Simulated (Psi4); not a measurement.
Run report: C₃H₈As, single-point calculation

- system: C₃H₈As, multiplicity 2
- method: B3LYP/def2-SVP, UKS, dispersion D3(BJ) (Psi4 1.11)

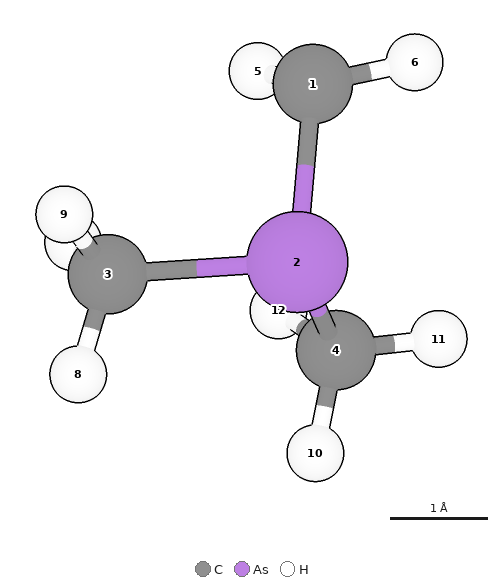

Fig. 1: The input geometry (ball-and-stick view, seen at a tilt; atoms are numbered from 1 in the order of the input). Bond lengths as drawn: As–C 1.96 Å and C–H 1.09 Å.

Input file (run.py):
```python
import psi4

psi4.set_memory(1600000000)
psi4.set_num_threads(1)
psi4.core.set_output_file('psi4.out', False)

geom = psi4.geometry("""
0 2
C     -1.09381128     2.70268630    -1.34697788
As     1.13122785    -0.26151920    -1.57106161
C      2.66179263     0.06838919     1.79584453
C     -1.41502692    -2.80641337    -0.66132855
H     -2.15848297     2.70346109     0.42061524
H     -2.40909845     2.69110228    -2.93459349
H      1.21942137     0.33206267     3.24772111
H      3.75273152    -1.62894392     2.21957782
H      3.94391511     1.68289560     1.80805216
H     -0.48441239    -4.61654423    -0.33262959
H     -2.74180363    -3.03378522    -2.22292263
H     -2.44866932    -2.25283700     1.03662816
units au
symmetry c1
""")

psi4.set_options({
    'basis': 'def2-SVP',
    'reference': 'uks',
})

result = psi4.energy('B3LYP-D3BJ')
print(f'total energy {result:.8f} hartree = {result * 27.211386:.5f} eV')
```

Launched with:
```bash
python run.py
```

What the program printed:
```
=> Loading Basis Set <=

    Name: DEF2-SVP
    Role: ORBITAL
    Keyword: BASIS

   => B3LYP-D3(BJ): Empirical Dispersion <=

        s6 =       1.000000
        s8 =       1.988900
        a1 =       0.398100
        a2 =       4.421100

         ---------------------------------------------------------
                                   SCF
                              UKS Reference
                        1 Threads,   1525 MiB Core
         ---------------------------------------------------------

  ==> Geometry <==

    Molecular point group: c1
    Full point group: C1

    Geometry (in Bohr), charge = 0, multiplicity = 2:

       Center              X                  Y                   Z               Mass
    ------------   -----------------  -----------------  -----------------  -----------------
         C           -1.810310389435     2.905842174520    -0.363753486945    12.000000000000
         AS           0.414728740565    -0.058363325480    -0.587837216945    74.921594570000
         C            1.945293520565     0.271545064520     2.779068923055    12.000000000000
         C           -2.131526029435    -2.603257495480     0.321895843055    12.000000000000
         H           -2.874982079435     2.906616964520     1.403839633055     1.007825032230
         H           -3.125597559435     2.894258154520    -1.951369096945     1.007825032230
         H            0.502922260565     0.535218544520     4.230945503055     1.007825032230
         H            3.036232410565    -1.425788045480     3.202802213055     1.007825032230
         H            3.227416000565     1.886051474520     2.791276553055     1.007825032230
         H           -1.200911499435    -4.413388355480     0.650594803055     1.007825032230
         H           -3.458302739435    -2.830629345480    -1.239698236945     1.007825032230
         H           -3.165168429435    -2.049681125480     2.019852553055     1.007825032230

  Running in c1 symmetry.

  Rotational constants: A =      0.16741  B =      0.15794  C =      0.11957 [cm^-1]
  Rotational constants: A =   5018.77897  B =   4734.86040  C =   3584.54617 [MHz]
  Nuclear repulsion =  277.954297802521182

  Charge       = 0
  Multiplicity = 2
  Electrons    = 59
  Nalpha       = 30
  Nbeta        = 29

  ==> Algorithm <==

  SCF Algorithm Type is DF.
  DIIS enabled.
  MOM disabled.
  Fractional occupation disabled.
  Guess Type is SAD.
  Energy threshold   = 1.00e-06
  Density threshold  = 1.00e-06
  Integral threshold = 1.00e-12

  ==> Primary Basis <==

  Basis Set: DEF2-SVP
    Blend: DEF2-SVP
    Number of shells: 54
    Number of basis functions: 114
    Number of Cartesian functions: 120
    Spherical Harmonics?: true
    Max angular momentum: 2

  ==> DFT Potential <==

   => LibXC <=

    Version 7.1.2

   => Composite Functional: B3LYP-D3BJ2B <=

    B3LYP-d3bj2b Hyb-GGA Exchange-Correlation Functional

    Deriv               =              1
    GGA                 =           TRUE
    Meta                =          FALSE

    Exchange Hybrid     =           TRUE
    MP2 Hybrid          =          FALSE

   => Exchange Functionals <=

    0.0800   Slater exchange
    0.7200         Becke 88

   => Exact (HF) Exchange <=

    0.2000               HF

   => Correlation Functionals <=

    0.1900   Vosko, Wilk & Nusair (VWN5_RPA)
    0.8100   Lee, Yang & Parr

   => LibXC Density Thresholds  <==

    XC_HYB_GGA_XC_B3LYP:  1.00E-15

   => Molecular Quadrature <=

    Radial Scheme          =       TREUTLER
    Pruning Scheme         =           NONE
    Nuclear Scheme         =       TREUTLER

    Blocking Scheme        =         OCTREE
    BS radius alpha        =              1
    Pruning alpha          =              1
    Radial Points          =             75
    Spherical Points       =            302
    Total Points           =         256795
    Total Blocks           =           1959
    Max Points             =            256
    Max Functions          =            112
    Weights Tolerance      =       1.00E-15

   => Loading Basis Set <=

    Name: (DEF2-SVP AUX)
    Role: JKFIT
    Keyword: DF_BASIS_SCF

  ==> Integral Setup <==

  DFHelper Memory: AOs need 0.067 GiB; user supplied 0.482 GiB.
  SCF_SUBTYPE=INCORE selected. In-core MEM_DF algorithm will be used.
  Using in-core AOs.

  ==> MemDFJK: Density-Fitted J/K Matrices <==

    J tasked:                   Yes
    K tasked:                   Yes
    wK tasked:                   No
    Memory [MiB]:               493
    Algorithm:                 Core
    Schwarz Cutoff:           1E-12
    Mask sparsity (%):       0.7849
    Fitting Condition:        1E-10

   => Auxiliary Basis Set <=

  Basis Set: (DEF2-SVP AUX)
    Blend: DEF2-UNIVERSAL-JKFIT
    Number of shells: 183
    Number of basis functions: 635
    Number of Cartesian functions: 798
    Spherical Harmonics?: true
    Max angular momentum: 5

  Cached 100.0% of DFT collocation blocks in 0.636 [GiB].

  Minimum eigenvalue in the overlap matrix is 2.8431528329E-03.
  Reciprocal condition number of the overlap matrix is 4.9500969528E-04.
    Using symmetric orthogonalization.

  ==> Pre-Iterations <==

  SCF Guess: Superposition of Atomic Densities via on-the-fly atomic UHF (no occupation information).

   -------------------------
    Irrep   Nso     Nmo
   -------------------------
     A        114     114
   -------------------------
    Total     114     114
   -------------------------

  ==> Iterations <==

                           Total Energy        Delta E     RMS |[F,P]|

   @DF-UKS iter SAD: -2350.86269611872012   -2.35086e+03   0.00000e+00
   @DF-UKS iter   1: -2353.42978100946539   -2.56708e+00   2.02390e-02 DIIS/ADIIS
   @DF-UKS iter   2: -2352.98087347610908    4.48908e-01   2.60581e-02 DIIS/ADIIS
   @DF-UKS iter   3: -2354.62157134664358   -1.64070e+00   9.75917e-04 DIIS/ADIIS
   @DF-UKS iter   4: -2354.62085698353076    7.14363e-04   9.58977e-04 DIIS/ADIIS
   @DF-UKS iter   5: -2354.62793509948187   -7.07812e-03   1.39971e-04 DIIS/ADIIS
   @DF-UKS iter   6: -2354.62807969597543   -1.44596e-04   3.02220e-05 DIIS
   @DF-UKS iter   7: -2354.62808721435295   -7.51838e-06   1.81550e-05 DIIS
   @DF-UKS iter   8: -2354.62809030334483   -3.08899e-06   3.28577e-06 DIIS
   @DF-UKS iter   9: -2354.62809059970095   -2.96356e-07   1.36720e-06 DIIS
   @DF-UKS iter  10: -2354.62809062232418   -2.26232e-08   9.95080e-07 DIIS
  Energy and wave function converged.

  ==> Post-Iterations <==

   Electrons on quadrature grid:
      Nalpha   =   30.0000057937 ; deviation = 5.794e-06
      Nbeta    =   29.0000090992 ; deviation = 9.099e-06
      Ntotal   =   59.0000148928 ; deviation = 1.489e-05

   @Spin Contamination Metric:   3.842006700E-03
   @S^2 Expected:                7.500000000E-01
   @S^2 Observed:                7.538420067E-01
   @S   Expected:                5.000000000E-01
   @S   Observed:                5.000000000E-01

    Orbital Energies [Eh]
    ---------------------

    Alpha Occupied:

       1A   -425.787192     2A    -53.798177     3A    -48.100039
       4A    -48.099887     5A    -48.098378     6A    -10.205858
       7A    -10.188468     8A    -10.180506     9A     -6.972755
      10A     -5.033853    11A     -5.033585    12A     -5.027817
      13A     -1.623635    14A     -1.623406    15A     -1.618855
      16A     -1.618604    17A     -1.616522    18A     -0.743560
      19A     -0.680387    20A     -0.668717    21A     -0.529992
      22A     -0.434305    23A     -0.422162    24A     -0.410879
      25A     -0.401127    26A     -0.398792    27A     -0.341438
      28A     -0.316483    29A     -0.252456    30A     -0.231962

    Alpha Virtual:

      31A      0.045142    32A      0.048683    33A      0.055193
      34A      0.094778    35A      0.113686    36A      0.122730
      37A      0.126696    38A      0.133679    39A      0.151190
      40A      0.161925    41A      0.163984    42A      0.324503
      43A      0.343596    44A      0.348114    45A      0.391136
      46A      0.412525    47A      0.422125    48A      0.478010
      49A      0.506382    50A      0.512923    51A      0.520292
      52A      0.563710    53A      0.571562    54A      0.588665
      55A      0.601058    56A      0.608724    57A      0.634481
      58A      0.640384    59A      0.656563    60A      0.679068
      61A      0.686779    62A      0.690350    63A      0.699843
      64A      0.704649    65A      0.742976    66A      0.778614
      67A      0.889743    68A      0.897071    69A      0.929073
      70A      1.005923    71A      1.196636    72A      1.223177
      73A      1.245574    74A      1.295919    75A      1.346223
      76A      1.395670    77A      1.524729    78A      1.530473
      79A      1.625099    80A      1.636885    81A      1.743178
      82A      1.752335    83A      1.759364    84A      1.792514
      85A      1.819787    86A      1.866182    87A      1.886655
      88A      1.919184    89A      1.943566    90A      1.945071
      91A      1.970123    92A      1.979375    93A      2.136792
      94A      2.184074    95A      2.218088    96A      2.232836
      97A      2.372919    98A      2.427431    99A      2.430063
     100A      2.444260   101A      2.450806   102A      2.675550
     103A      2.698867   104A      2.749635   105A      2.856025
     106A      2.863541   107A      2.874590   108A      2.912706
     109A      2.927203   110A      2.934585   111A      2.956535
     112A      2.967185   113A      3.079828   114A      3.088273

    Beta Occupied:

       1A   -425.787227     2A    -53.798094     3A    -48.099947
       4A    -48.099870     5A    -48.098395     6A    -10.190938
       7A    -10.187051     8A    -10.180487     9A     -6.972696
      10A     -5.033840    11A     -5.033518    12A     -5.027821
      13A     -1.623498    14A     -1.623324    15A     -1.618782
      16A     -1.618609    17A     -1.616505    18A     -0.737251
      19A     -0.679030    20A     -0.643331    21A     -0.524743
      22A     -0.430494    23A     -0.420745    24A     -0.406352
      25A     -0.400156    26A     -0.393936    27A     -0.326742
      28A     -0.311728    29A     -0.231038

    Beta Virtual:

      30A     -0.092461    31A      0.048834    32A      0.053543
      33A      0.058751    34A      0.097976    35A      0.116074
      36A      0.123873    37A      0.129016    38A      0.140329
      39A      0.153305    40A      0.163746    41A      0.168632
      42A      0.325471    43A      0.344832    44A      0.353750
      45A      0.397580    46A      0.415632    47A      0.431375
      48A      0.503887    49A      0.512298    50A      0.516511
      51A      0.537383    52A      0.565847    53A      0.574851
      54A      0.591510    55A      0.606089    56A      0.615362
      57A      0.642016    58A      0.646641    59A      0.661956
      60A      0.682633    61A      0.687615    62A      0.695921
      63A      0.705666    64A      0.708707    65A      0.750748
      66A      0.784926    67A      0.892758    68A      0.903107
      69A      0.935660    70A      1.007572    71A      1.200568
      72A      1.224035    73A      1.254220    74A      1.296747
      75A      1.354956    76A      1.410505    77A      1.525145
      78A      1.530483    79A      1.630392    80A      1.660455
      81A      1.743887    82A      1.753004    83A      1.760492
      84A      1.792973    85A      1.829882    86A      1.867596
      87A      1.916067    88A      1.932181    89A      1.945311
      90A      1.950673    91A      1.974544    92A      1.982925
      93A      2.176931    94A      2.214058    95A      2.224603
      96A      2.238934    97A      2.393310    98A      2.429129
      99A      2.432314   100A      2.445141   101A      2.451569
     102A      2.676802   103A      2.699758   104A      2.762883
     105A      2.857410   106A      2.867084   107A      2.876420
     108A      2.918601   109A      2.929118   110A      2.938975
     111A      2.958340   112A      2.970238   113A      3.080753
     114A      3.089048

    Final Occupation by Irrep:
              A
    DOCC [    29 ]
    SOCC [     1 ]
    NA   [    30 ]
    NB   [    29 ]

  @DF-UKS Final Energy: -2354.62809062232418

   => Energetics <=

    Nuclear Repulsion Energy =            277.9542978025211823
    One-Electron Energy =               -3826.4423006678471211
    Two-Electron Energy =                1276.2751265730476007
    DFT Exchange-Correlation Energy =     -82.3979992675920414
    Empirical Dispersion Energy =          -0.0172150624535298
    VV10 Nonlocal Energy =                  0.0000000000000000
    Total Energy =                      -2354.6280906223241800

  UHF NO Occupations:
  HONO-2 :   28  A 1.9995125
  HONO-1 :   29  A 1.9991460
  HONO-0 :   30  A 1.0000000
  LUNO+0 :   31  A 0.0008540
  LUNO+1 :   32  A 0.0004875
  LUNO+2 :   33  A 0.0002997
  LUNO+3 :   34  A 0.0002621

Computation Completed

Properties will be evaluated at   0.000000,   0.000000,   0.000000 [a0]

Properties computed using the SCF density matrix

 Multipole Moments:

 ------------------------------------------------------------------------------------
     Multipole            Electronic (a.u.)      Nuclear  (a.u.)        Total (a.u.)
 ------------------------------------------------------------------------------------

 L = 1.  Multiply by 2.5417464519 to convert [e a0] to [Debye]
 Dipole X            :          5.0304327           -5.3516006           -0.3211679
 Dipole Y            :          0.7175396           -0.9785530           -0.2610134
 Dipole Z            :         -7.8031817            8.1328834            0.3297017
 Magnitude           :                                                    0.5291314

 ------------------------------------------------------------------------------------

	total time  =         22 seconds =       0.37 minutes
```

Standard output:
```
total energy -2354.62809062 hartree = -64072.69386 eV
```

Summary:

```csv
quantity,value
outcome,converged
total energy,−2354.628091 hartree
dispersion energy,−0.017215 hartree
basis functions,114
⟨S²⟩,0.754
dipole moment,1.34 D
hardware,"1 thread of Intel Xeon @ 2.50GHz (Skylake/Cascade Lake), 176 GiB of memory available, shared host"
wall time,24 s
peak memory,0.95 GiB
```
